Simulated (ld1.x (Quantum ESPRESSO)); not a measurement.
# An ultrasoft potential for magnesium, from input to tests

Task: generate the file, and judge it by its errors in other configurations, its logarithmic derivatives, its ghosts and its cutoff.

The numbers are computed with ld1.x (Quantum ESPRESSO) 7.5 (PBEsol, scalar-relativistic, spin-unpolarised reference atom).

**1. Starting point**

Typed settings, in words:

| Item | Value |
| --- | --- |
| element | magnesium (Mg, Z = 12) |
| type | ultrasoft |
| frozen core | [He] |
| valence charge | 10 |
| reference configuration | 2s2 2p6 3s0 3p0 (charge +2) |
| partial waves | 2s (bound): rcut 1.15, rcutus 1.35 bohr; 3s (bound, empty): rcut 1.15, rcutus 1.35 bohr; 2p (bound): rcut 1.00, rcutus 1.20 bohr; 3p (bound, empty): rcut 1.00, rcutus 1.20 bohr; 3d channel at 0.35 Ry: rcut 1.15, rcutus 1.25 bohr; 3d channel at 1.85 Ry: rcut 1.15, rcutus 1.25 bohr |
| local potential | all-electron potential smoothed inside 1.25 bohr (lloc = -1) |
| core correction | Bessel-smoothed model core inside 1.05 bohr |
| augmentation charge | built from norm-conserving waves at rcut, not smoothed further |

The nodes and maxima of the atom's own shells, from an earlier all-electron run, set the scale for the radii.

All-electron outer shells of the reference configuration (PBEsol, scalar-relativistic, ld1.x):

```csv
shell,level (eV),outermost node (bohr),outermost maximum (bohr)
2s,-99.66,0.18,0.55
2p,-66.58,–,0.48
3s,-18.04,0.88,2.15
3p,-12.72,0.91,2.50
3d,-7.01,–,3.46
4f,-3.44,–,7.79
```

**2. Generation**

Input file Mg.in:

```
 &input
   title='Mg', zed=12., rel=1, dft='PBESOL', iswitch=3,
   config='[Ne] 3s0 3p0 3d-2',
   nld=3, rlderiv=1.50, eminld=-9.0, emaxld=5.0, deld=0.04
 /
 &inputp
   pseudotype=3, tm=.true., lloc=-1, rcloc=1.25,
   nlcc=.true., new_core_ps=.true., rcore=1.05,
   file_pseudopw='Mg.UPF', file_wfcaegen='ae.wfc', file_wfcncgen='nc.wfc', file_beta='beta', file_chi='chi', file_wfcusgen='us.wfc'
 /
6
2S  1  0   2.00   0.00  1.15  1.35  0.0
3S  2  0   0.00   0.00  1.15  1.35  0.0
2P  2  1   6.00   0.00  1.00  1.20  0.0
3P  3  1   0.00   0.00  1.00  1.20  0.0
3D  3  2  -2.00   0.35  1.15  1.25  0.0
3D  3  2  -2.00   1.85  1.15  1.25  0.0
 &test
   configts(1)='2s2 2p6 3s0 3p0'
 /
```

Started as:

```console
ld1.x < Mg.in > Mg.out
```

Output in Mg.out (without the banner and most projector matrices):

```text
     Program LD1 v.7.5
     --------------------------- All-electron run ----------------------------

     Mg
     scalar relativistic calculation

     atomic number is 12.00
     dft =PBESOL   lsd =0 sic =0 latt =0  beta=0.20 tr2=1.0E-14
     Exchange-correlation= PBESOL
                           (   1   4  10   8   0   0   0)
     mesh =1129 r(mesh) = 100.99726 a.u. xmin = -7.00 dx = 0.01250
     1 Ry =  13.60569312 eV, c = 137.03599908

     n l     nl                  e(Ry)          e(Ha)          e(eV)
     1 0     1S 1( 2.00)       -93.8659       -46.9330     -1277.1108
     2 0     2S 1( 2.00)        -7.3246        -3.6623       -99.6565
     2 1     2P 1( 6.00)        -4.8932        -2.4466       -66.5760
     3 0     3S 1( 0.00)        -1.3258        -0.6629       -18.0389
     3 1     3P 1( 0.00)        -0.9349        -0.4675       -12.7205

     final scf error:  5.5E-15 reached in  37 iterations

     Etot =    -398.010118 Ry,    -199.005059 Ha,   -5415.203532 eV

     Ekin =     398.418342 Ry,     199.209171 Ha,    5420.757698 eV
     Encl =    -941.084016 Ry,    -470.542008 Ha,  -12804.100326 eV
     Eh   =     175.670350 Ry,      87.835175 Ha,    2390.116867 eV
     Exc  =     -31.014794 Ry,     -15.507397 Ha,    -421.977771 eV

     normalization and overlap integrals

     s(1S/1S) =  1.000000  <r> =   0.1308  <r2> =    0.0231  r(max) =   0.0854
     s(2S/2S) =  1.000000  <r> =   0.6960  <r2> =    0.5826  r(max) =   0.5502
     s(2P/2P) =  1.000000  <r> =   0.6838  <r2> =    0.5981  r(max) =   0.4796
     s(3S/3S) =  1.000000  <r> =   2.4861  <r2> =    7.0966  r(max) =   2.1492
     s(3P/3P) =  1.000000  <r> =   2.9535  <r2> =   10.1282  r(max) =   2.4970

     ------------------------ End of All-electron run ------------------------

     --------------------- Generating US pseudopotential ---------------------

      Generating local potential from pseudized AE potential:
      Matching radius rcloc =   1.2500

      Local pseudo, rcloc= 1.240 Estimated cut-off energy=    15.02 Ry

      Computing core charge for nlcc:

       r > 1.05 : true rho core
      Core charge pseudized with two Bessel functions
      Integrated core pseudo-charge :   0.00

      Wfc   2S  rcut= 1.150  Using Troullier-Martins method
      Wfc-us  2S rcutus= 1.337  Estimated cut-off energy=    30.17 Ry

      Wfc   3S  rcut= 1.150  Using Troullier-Martins method
      Wfc-us  3S rcutus= 1.337  Estimated cut-off energy=    64.00 Ry

      Wfc   2P  rcut= 0.990  Using Troullier-Martins method
      Wfc-us  2P rcutus= 1.209  Estimated cut-off energy=    56.23 Ry

      Wfc   3P  rcut= 0.990  Using Troullier-Martins method
      Wfc-us  3P rcutus= 1.209  Estimated cut-off energy=   108.43 Ry

      Wfc   3D  rcut= 1.150  Using Troullier-Martins method
      Wfc-us  3D rcutus= 1.240  Estimated cut-off energy=    68.58 Ry

      Wfc   3D  rcut= 1.150  Using Troullier-Martins method
      Wfc-us  3D rcutus= 1.240  Estimated cut-off energy=    70.51 Ry

     ------------------- End of pseudopotential generation -------------------

     [... the all-electron block is printed once more ...]


     Computing logarithmic derivative in   1.50511

       Warning: n=2, l=0 expected 1 nodes, found 2
       Setting wfc to zero for this iteration
       (This warning will only be printed once per wavefunction)

       Zero norm: self consistency problem; state:  3 (l=  0, j=0.0)

       Warning: n=3, l=1 expected 1 nodes, found 0
       Setting wfc to zero for this iteration
       (This warning will only be printed once per wavefunction)

     Computing logarithmic derivative in   1.50511
     Computing the partial wave expansion
     R is outside the sphere for l=    0 j= 0.00
     R is outside the sphere for l=    0 j= 0.00
     R is outside the sphere for l=    1 j= 0.00
     R is outside the sphere for l=    1 j= 0.00
     R is outside the sphere for l=    2 j= 0.00
     R is outside the sphere for l=    2 j= 0.00

     ---------------------- Testing the pseudopotential ----------------------

     Mg
     scalar relativistic calculation

     atomic number is 12.00   valence charge is 10.00
     dft =PBESOL   lsd =0 sic =0 latt =0  beta=0.20 tr2=1.0E-14
     mesh =1129 r(mesh) = 100.99726 xmin = -7.00 dx = 0.01250

     n l     nl             e AE (Ry)        e PS (Ry)    De AE-PS (Ry)
     1 0     2S   1( 2.00)       -7.32461       -7.32461       -0.00000
     2 1     2P   1( 6.00)       -4.89325       -4.89325        0.00000
     2 0     3S   1( 0.00)       -1.32584       -1.32584        0.00000
     3 1     3P   1( 0.00)       -0.93494       -0.37840       -0.55654  !

     eps = 1.8E-15  iter =  5

     Etot =    -398.010118 Ry,    -199.005059 Ha,   -5415.203532 eV
     Etotps =  -123.603721 Ry,     -61.801860 Ha,   -1681.714291 eV

     Ekin =      30.494354 Ry,      15.247177 Ha,     414.896816 eV
     Encl =    -223.064494 Ry,    -111.532247 Ha,   -3034.947056 eV
     Ehrt =      84.434337 Ry,      42.217169 Ha,    1148.787679 eV
     Ecxc =     -15.771964 Ry,      -7.885982 Ha,    -214.588499 eV
     (Ecc =      -0.000005 Ry,      -0.000003 Ha,      -0.000069 eV)
     Epseu=       0.304047 Ry,       0.152023 Ha,       4.136769 eV

     ---------------------- End of pseudopotential test ----------------------
```

Run time: 2.7 s. Hardware: 1 thread of Neoverse-V2, shared host. (Generation and the later configuration tests together.)

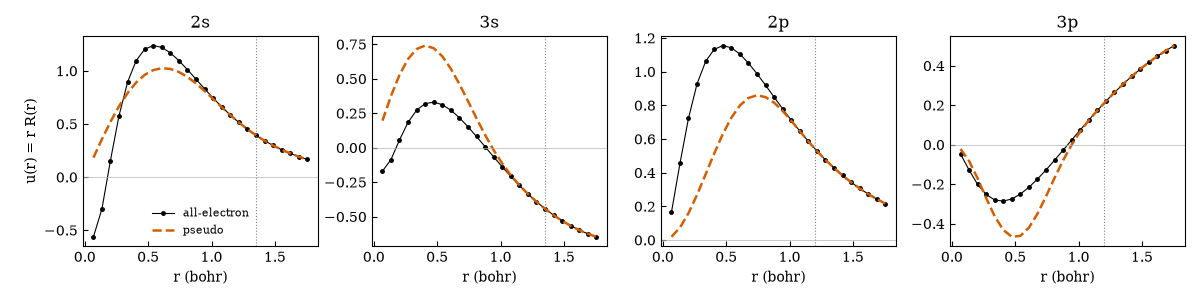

All-electron and pseudo partial waves (2s, 3s, 2p, 3p), with the matching radii dotted. The curves join 26 sampled radii.

**3. Configuration tests**

Input file Mg.test.in:

```
 &input
   title='Mg', zed=12., rel=1, dft='PBESOL', iswitch=2,
   config='[Ne] 3s0 3p0 3d-2'
 /
 &test
   file_pseudo='Mg.UPF', nconf=8,
   configts(1)='2s2 2p6 3s0 3p0',
   configts(2)='2s2 2p6 3s2 3p0',
   configts(3)='2s2 2p6 3s1 3p0',
   configts(4)='2s2 2p6 3s1.5 3p0',
   configts(5)='2s2 2p6 3s0 3p1',
   configts(6)='2s2 2p6 3s1 3p1',
   configts(7)='2s2 2p5 3s2 3p0',
   configts(8)='2s1 2p6 3s2 3p0'
 /
```

Started as:

```console
ld1.x < Mg.test.in > Mg.test.out
```

Mg.test.out, the pseudopotential blocks, each with the warnings that came before it:

```text
     Warning: n=2, l=0 expected 1 nodes, found 2
     Warning: n=3, l=1 expected 1 nodes, found 0
     ---------------------- Testing the pseudopotential ----------------------

     Mg
     scalar relativistic calculation

     atomic number is 12.00   valence charge is 10.00
     dft =PBESOL   lsd =0 sic =0 latt =0  beta=0.20 tr2=1.0E-14
     mesh =1129 r(mesh) = 100.99726 xmin = -7.00 dx = 0.01250

     n l     nl             e AE (Ry)        e PS (Ry)    De AE-PS (Ry)
     1 0     2S   1( 2.00)       -7.32461       -7.32461       -0.00000
     2 1     2P   1( 6.00)       -4.89325       -4.89325        0.00000
     2 0     3S   1( 0.00)       -1.32584       -1.32584        0.00000
     3 1     3P   1( 0.00)       -0.93494       -0.37840       -0.55654  !

     eps = 5.5E-15  iter =  5

     Etot =    -398.010118 Ry,    -199.005059 Ha,   -5415.203532 eV
     Etotps =  -123.603721 Ry,     -61.801860 Ha,   -1681.714293 eV

     Ekin =      30.494353 Ry,      15.247177 Ha,     414.896814 eV
     Encl =    -223.064494 Ry,    -111.532247 Ha,   -3034.947057 eV
     Ehrt =      84.434337 Ry,      42.217169 Ha,    1148.787679 eV
     Ecxc =     -15.771964 Ry,      -7.885982 Ha,    -214.588499 eV
     (Ecc =      -0.000005 Ry,      -0.000003 Ha,      -0.000069 eV)
     Epseu=       0.304047 Ry,       0.152023 Ha,       4.136769 eV

     ---------------------- End of pseudopotential test ----------------------

     BEWARE! Errors in PS-KS equations
     Warning: n=1, l=0 expected 0 nodes, found 1
     Warning: n=2, l=1 expected 0 nodes, found 1
     ---------------------- Testing the pseudopotential ----------------------

     Mg
     [...]
     n l     nl             e AE (Ry)        e PS (Ry)    De AE-PS (Ry)
     1 0     2S   1( 2.00)       -5.85000       -7.61579        1.76578  !
     2 1     2P   1( 6.00)       -3.42144       -3.71769        0.29625  !
     2 0     3S   1( 2.00)       -0.34392       -0.34392        0.00000
     3 1     3P   1( 0.00)       -0.09594       -0.09594        0.00000

     eps = 2.1E-16  iter = 25

     Etot =    -399.681241 Ry,    -199.840621 Ha,   -5437.940313 eV
     Etotps =   -38.225527 Ry,     -19.112764 Ha,    -520.084796 eV
     dEtot_ae =      -1.671123 Ry
     dEtot_ps =      85.378193 Ry,   Delta E=     -87.049316 Ry

     [...]
     ---------------------- End of pseudopotential test ----------------------

     BEWARE! Errors in PS-KS equations
     ---------------------- Testing the pseudopotential ----------------------

     Mg
     [...]
     n l     nl             e AE (Ry)        e PS (Ry)    De AE-PS (Ry)
     1 0     2S   1( 2.00)       -6.51610       -7.32461        0.80851  !
     2 1     2P   1( 6.00)       -4.08671       -4.89325        0.80654  !
     2 0     3S   1( 1.00)       -0.83126       -0.83126        0.00000
     3 1     3P   1( 0.00)       -0.51525       -0.66982        0.15457  !

     eps = 8.9E-15  iter = 38

     Etot =    -399.099104 Ry,    -199.549552 Ha,   -5430.019939 eV
     Etotps =  -124.434981 Ry,     -62.217491 Ha,   -1693.024169 eV
     dEtot_ae =      -1.088986 Ry
     dEtot_ps =      -0.831261 Ry,   Delta E=      -0.257725 Ry

     [...]
     ---------------------- End of pseudopotential test ----------------------

     BEWARE! Errors in PS-KS equations
     ---------------------- Testing the pseudopotential ----------------------

     Mg
     [...]
     n l     nl             e AE (Ry)        e PS (Ry)    De AE-PS (Ry)
     1 0     2S   1( 2.00)       -6.16301       -7.32461        1.16160  !
     2 1     2P   1( 6.00)       -3.73412       -4.89325        1.15913  !
     2 0     3S   1( 1.50)       -0.57941       -0.57941        0.00000
     3 1     3P   1( 0.00)       -0.29523       -0.37840        0.08317  !

     eps = 9.4E-15  iter = 46

     Etot =    -399.451277 Ry,    -199.725638 Ha,   -5434.811491 eV
     Etotps =  -124.472829 Ry,     -62.236414 Ha,   -1693.539113 eV
     dEtot_ae =      -1.441158 Ry
     dEtot_ps =      -0.869108 Ry,   Delta E=      -0.572050 Ry

     [...]
     ---------------------- End of pseudopotential test ----------------------

     ---------------------- Testing the pseudopotential ----------------------

     Mg
     [...]
     n l     nl             e AE (Ry)        e PS (Ry)    De AE-PS (Ry)
     1 0     2S   1( 2.00)       -6.65123       -6.69637        0.04514  !
     2 1     2P   1( 6.00)       -4.22024       -4.26293        0.04270  !
     2 0     3S   1( 0.00)       -0.88680       -0.88680        0.00000
     3 1     3P   1( 1.00)       -0.56924       -0.53923       -0.03000  !

     eps = 5.3E-15  iter = 18

     Etot =    -398.782360 Ry,    -199.391180 Ha,   -5425.710413 eV
     Etotps =  -124.324687 Ry,     -62.162344 Ha,   -1691.523541 eV
     dEtot_ae =      -0.772241 Ry
     dEtot_ps =      -0.720966 Ry,   Delta E=      -0.051275 Ry

     [...]
     ---------------------- End of pseudopotential test ----------------------

     BEWARE! Errors in PS-KS equations
     ---------------------- Testing the pseudopotential ----------------------

     Mg
     [...]
     n l     nl             e AE (Ry)        e PS (Ry)    De AE-PS (Ry)
     1 0     2S   1( 2.00)       -6.00295       -7.13095        1.12800  !
     2 1     2P   1( 6.00)       -3.57327       -4.69937        1.12610  !
     2 0     3S   1( 1.00)       -0.41340       -0.37787       -0.03553  !
     3 1     3P   1( 1.00)       -0.15111       -0.17689        0.02578  !

     eps = 8.2E-15  iter = 38

     Etot =    -399.425888 Ry,    -199.712944 Ha,   -5434.466055 eV
     Etotps =  -124.203669 Ry,     -62.101835 Ha,   -1689.877007 eV
     dEtot_ae =      -1.415769 Ry
     dEtot_ps =      -0.599948 Ry,   Delta E=      -0.815821 Ry

     [...]
     ---------------------- End of pseudopotential test ----------------------

     Warning: convergence not achieved
     ---------------------- Testing the pseudopotential ----------------------

     Mg
     [...]
     n l     nl             e AE (Ry)        e PS (Ry)    De AE-PS (Ry)
     1 0     2S   1( 2.00)       -7.62589       -9.35543        1.72954  !
     2 1     2P   1( 5.00)       -5.22638       -6.91884        1.69246  !
     2 0     3S   1( 2.00)       -1.04136       -0.06475       -0.97661  !
     3 1     3P   1( 0.00)       -0.65865       -0.60421       -0.05444  !

     eps = 1.0E-12  iter =201

     Etot =    -395.384873 Ry,    -197.692436 Ha,   -5379.485244 eV
     Etotps =  -117.831571 Ry,     -58.915785 Ha,   -1603.180191 eV
     dEtot_ae =       2.625246 Ry
     dEtot_ps =       5.772150 Ry,   Delta E=      -3.146904 Ry

     [...]
     ---------------------- End of pseudopotential test ----------------------

     BEWARE! Errors in PS-KS equations
     ---------------------- Testing the pseudopotential ----------------------

     Mg
     [...]
     n l     nl             e AE (Ry)        e PS (Ry)    De AE-PS (Ry)
     1 0     2S   1( 1.00)       -7.59786       -9.62286        2.02500  !
     2 1     2P   1( 6.00)       -5.18456       -7.18751        2.00295  !
     2 0     3S   1( 2.00)       -1.04126       -0.00029       -1.04097  !
     3 1     3P   1( 0.00)       -0.65744       -0.74579        0.08835  !

     eps = 2.0E-15  iter = 65

     Etot =    -392.978338 Ry,    -196.489169 Ha,   -5346.742668 eV
     Etotps =  -115.140242 Ry,     -57.570121 Ha,   -1566.562801 eV
     dEtot_ae =       5.031781 Ry
     dEtot_ps =       8.463479 Ry,   Delta E=      -3.431698 Ry

     [...]
     ---------------------- End of pseudopotential test ----------------------
```

6 tests gave no usable energy difference (2s2 2p6 3s2 3p0; 2s2 2p6 3s1 3p0; 2s2 2p6 3s1.5 3p0; 2s2 2p6 3s1 3p1; others).

Excitation and ionisation energies from 2s2 2p6 3s0 3p0, with the error of the potential.

| valence configuration | charge | ΔE all-electron (eV) | error AE − PS (meV) |
| --- | --- | --- | --- |
| 2s2 2p6 3s0 3p1 | +1 | -10.507 | -698 |

**4. Logarithmic derivatives**

Taken from the files of the generation run. The phase is arctan(r·u′/u) with u = r·R, unwrapped, with energies in Ry. A pole is an energy at which the radial function vanishes at the test radius. The pseudo phase is shifted by a multiple of π to meet the all-electron one at the reference energy. Levels narrower than the energy grid can be missing from the poles. The last column is the largest difference on the grid between −1 and +1 Ry.

| channel | radius (bohr) | reference (Ry) | poles AE | poles PS | window around the reference with phases within 0.05 rad (Ry) | largest difference near zero (rad) |
| --- | --- | --- | --- | --- | --- | --- |
| s | 1.50 | -1.33 | -6.94 | -6.90, 4.21 | not even at the reference energy | 0.951 |
| p | 1.50 | -0.93 | -4.46 | -4.42, -0.81 | not even at the reference energy | 2.937 |
| d | 1.50 | 0.35 | none | none | the whole range | 0.000 |

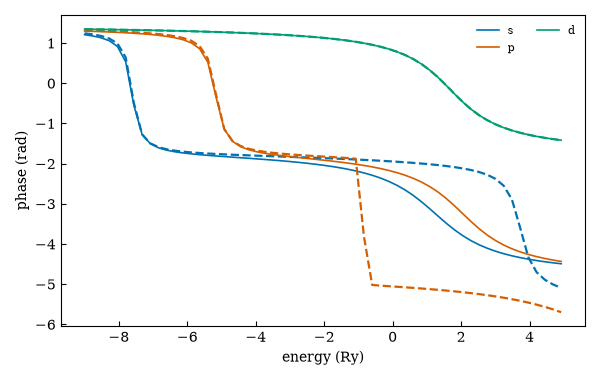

Phases by channel: all-electron solid, pseudo dashed.

**5. Plane-wave convergence, by spherical Bessel functions**

This step uses the generator's waves and projectors in a separate script. Basis: spherical Bessel functions vanishing at 20 bohr, q² up to the cutoff; potential fixed at the reference.

Even at 400 Ry an occupied level stays 2842 mRy from its reference, so no cutoffs are read; the levels have long settled, so the basis size isn't the cause: the level found isn't the valence state, or the test fails for this file. The ghost test is not conclusive.

**6. What came out**

| quantity | value |
| --- | --- |
| cutoffs | not determined |
| bound ghosts | not determined |
| largest test error (AE − PS) | -698 meV, for 2s2 2p6 3s0 3p1 (6 tests unsolved) |
| largest phase difference near zero energy, channels read | 2.937 rad |
| lowest eigenvalue of the overlap (Bessel basis) | 0.053 (s) |

**Reading.** By total energies transferability is poor: the largest error is 698 meV on 10.5 eV, for 2s2 2p6 3s0 3p1. Of the tests 6 gave no usable energy difference, which is a warning in itself. Even at 400 Ry an occupied level stays 2842 mRy from its reference, so no cutoffs are read; the levels have long settled, so the basis size isn't the cause: the level found isn't the valence state, or the test fails for this file. Ghosts could not be judged. Of the channels read, p scatters worst near zero energy, by up to 2.94 rad. A step near π is an extra or missing state, not a misfit of shape. The pseudo curves have a pole with no partner nearby in the atom's: p at -0.81 Ry. All of this concerns the isolated atom, not yet a solid.
